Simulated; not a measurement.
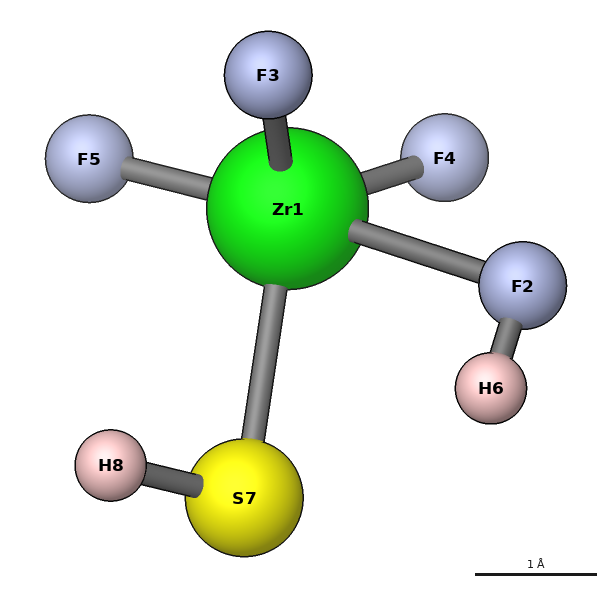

Simulated data, not a measurement (program: the program).

Numbered structure. Charge 0, singlet. Geometry: start.

Q: What is the geometry at F2?

A: F2 has 2 neighbours (Zr1 at 2.34, H6 at 0.97 Å); the arrangement is bent.

Q: What is the geometry at Zr1?

A: Zr1 has 5 neighbours (F2 at 2.34, F3 at 1.90, F4 at 1.90, F5 at 1.89, S7 at 2.46 Å); the arrangement is trigonal bipyramidal.

Q: How are the neighbours of atom 7 arranged?

A: S7 has 2 neighbours (Zr1 at 2.46, H8 at 1.36 Å); the arrangement is bent.

Cost: the PBE0-D4/def2-SVP run behind this (8 atoms in its input) took 40 s on 8 threads of Arm Neoverse V1. The host was shared, so the time is rough. The program was a development build.
